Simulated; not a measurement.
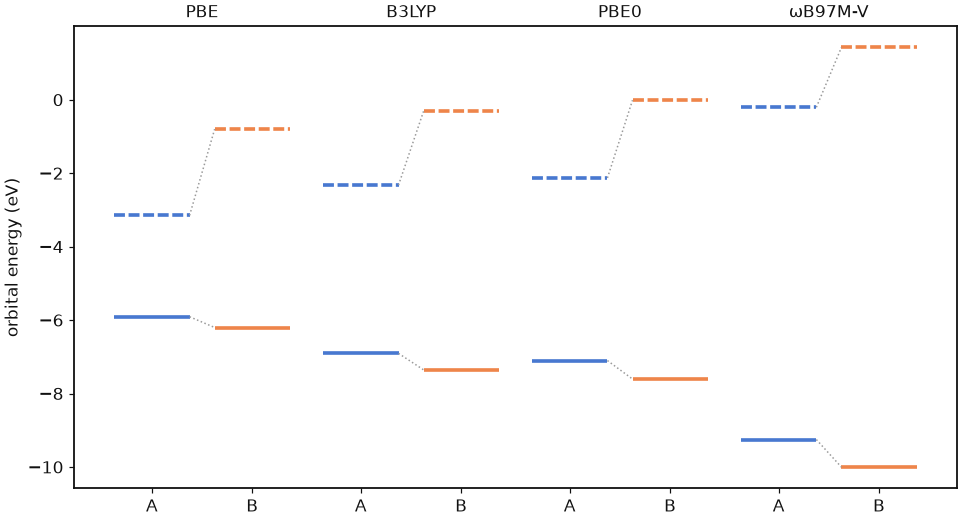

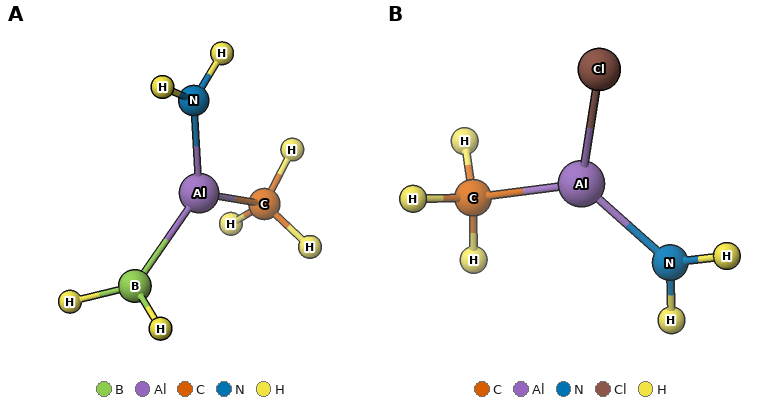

One change: A, CH₇AlBN (SMILES [BH2][Al]([CH3])[NH2]), becomes B, CH₅AlClN (SMILES [CH3][Al]([NH2])[Cl]). BH₂ on Al is replaced by Cl. HOMO (solid) and LUMO (dashed) computed in def2-TZVPP at PBE0-D4/def2-TZVP geometries, both minima by their frequencies, gas phase. Empty levels above zero depend strongly on the basis.

Q: What does the change do to HOMO and LUMO?

A: PBE: the HOMO falls by 0.29 eV, the LUMO rises by 2.35 eV, and the separation goes from 2.76 to 5.40 eV. B3LYP: the HOMO falls by 0.45 eV, the LUMO rises by 2.01 eV, and the separation goes from 4.58 to 7.04 eV. PBE0: the HOMO falls by 0.50 eV, the LUMO rises by 2.12 eV, and the separation goes from 4.97 to 7.59 eV. ωB97M-V: the HOMO falls by 0.75 eV, the LUMO rises by 1.63 eV, and the separation goes from 9.05 to 11.43 eV.

Q: Do the functionals agree on the effect?

A: They agree on the direction for both levels; the HOMO shift lies between −0.75 and −0.29 eV and the LUMO shift between 1.63 and 2.35 eV, while the separations themselves differ by up to 6.3 eV between functionals.
